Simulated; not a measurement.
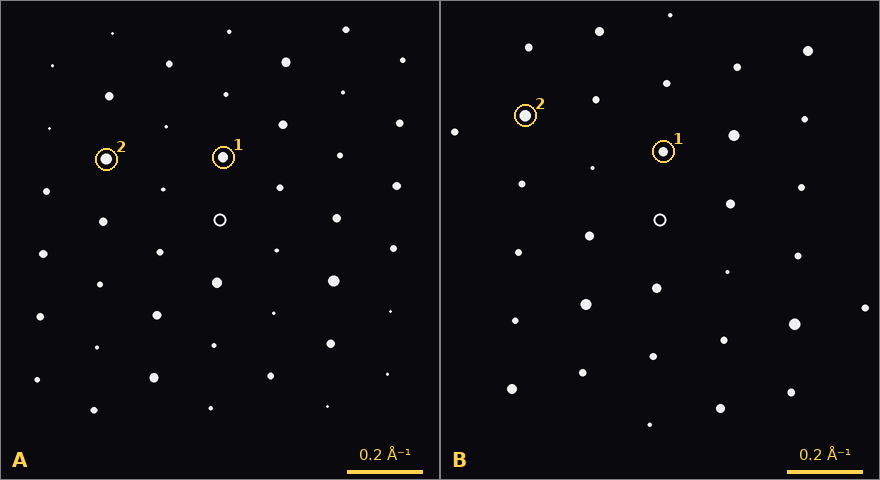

Kinematic electron diffraction patterns (200 kV, B = 0.5 Å², same scale) along [100] of the run's own cell, for the start and the end of one relaxation of SnAs2H4N2 with the program, DFT, PAW plane waves, pbe. k mesh 6×6×4. The start is a generated model structure, and the relaxation ends in the nearest stationary point of its symmetry, not necessarily the ground state. Spot 1 is 0 -1 0 and spot 2 is 0 -2 -2 in both.

Start structure:

```yaml
crystal:
  lattice:
    - [0.00000, 3.45694, 0.00000]
    - [5.68921, -1.72847, 0.00000]
    - [1.45265, 0.00000, -5.16350]
  atoms:
    - { symbol: Sn, position: [0.00000, 0.00000, 0.00000] }
    - { symbol: As, position: [0.88120, 0.76240, 0.75370] }
    - { symbol: As, position: [0.11880, 0.23760, 0.24630] }
    - { symbol: N, position: [0.60670, 0.21340, 0.77060] }
    - { symbol: N, position: [0.39330, 0.78660, 0.22940] }
    - { symbol: H, position: [0.61000, 0.22000, 0.56600] }
    - { symbol: H, position: [0.39000, 0.78000, 0.43400] }
    - { symbol: H, position: [0.70100, 0.40200, 0.77620] }
    - { symbol: H, position: [0.29900, 0.59800, 0.22380] }
```

Q: Which pattern belongs to the start structure, and which to the relaxed one?

A: B is the start: its cell gives d(1) = 5.477 Å, d(2) = 2.199 Å and an angle of 55.1°. A is the relaxed structure, with d(1) = 5.957 Å (+8.8 %), d(2) = 2.902 Å (+32.0 %) and 64.6°.

Q: Name reflections whose intensity changes strongly on relaxation.

A: 0 2 1 goes from 17 to 0.2 % of the strongest spot; 0 1 -2 goes from 9.8 to 0.57 % of the strongest spot; 0 2 0 goes from 16 to 2.7 % of the strongest spot.

Q: Summarise the relaxation behind the change.

A: The volume changed by +20.8 % to 13.63 Å³ an atom; with the mean shift removed, the atoms moved by up to 0.57 Å relative to the cell; the space group stayed C2/m (No. 12); the free energy fell by 730 meV an atom. Relaxed cell: a = 3.205 Å, b = 7.141 Å, c = 6.425 Å, α = 59.75°, β = 90.00°, γ = 102.97°.

The run behind this (9 atoms in its input) took 3.7 min on 2 threads of Arm Neoverse V2. Command: `dft run input.yaml --threads 2 --pin off --max-ram 3584MiB --backend cpu --events-out ev --progress --plain --runs-dir out`. The host was shared, and the program was a development build.
